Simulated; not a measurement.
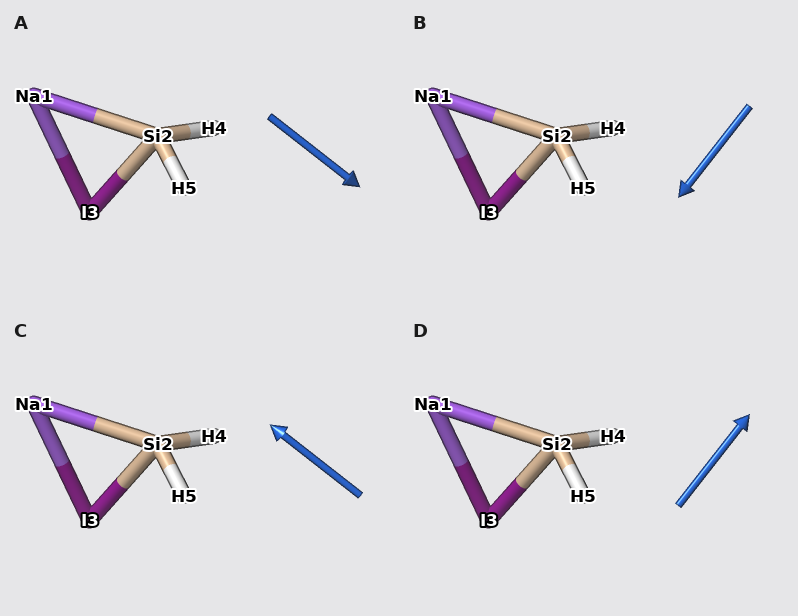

The same molecule four times, each with an arrow. Computed geometry: PBE0-D4/def2-TZVP optimisation. No frequency run is at hand to confirm it as a minimum. Level of theory: RKS PBE0-D4/def2-TZVP, core potentials on I.

**Which arrow points along the dipole moment, from the negative to the positive end?**

C. The dipole moment is 7.22 D; it points from the side of H4, H5 to the side of Na1 (the outermost atoms at the two ends).

The PBE0-D4/def2-TZVP relaxation behind this (5 atoms in its input) took 31 s of wall time on 2 threads of Arm Neoverse V2. The host was shared, so the time is rough. The program was a development build.
